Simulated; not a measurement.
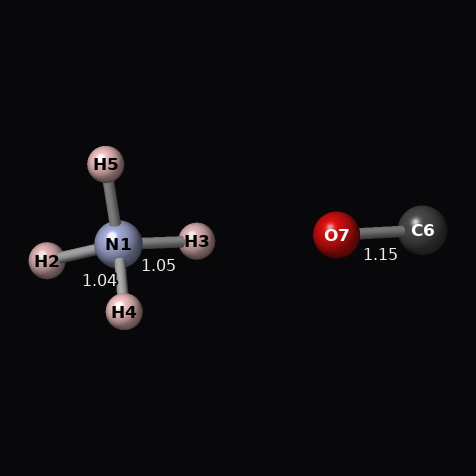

Bond lengths are marked in Å; every bond is drawn as one stick. The species has charge +1 and is a spin singlet. Computed geometry: PBE-D4/def2-SVP optimisation. No frequency run is at hand to confirm it as a minimum.

> Which of the marked bonds are single, double, triple or aromatic?

N1–H3 single; N1–H4 single; C6–O7 triple. This is one Lewis structure.

> Write the SMILES.

[C-]#[O+].[NH4+]

Cost: the run behind this (7 atoms in its input) took 4.1 s of wall time on 2 threads (processor not recorded). The program was a development build.
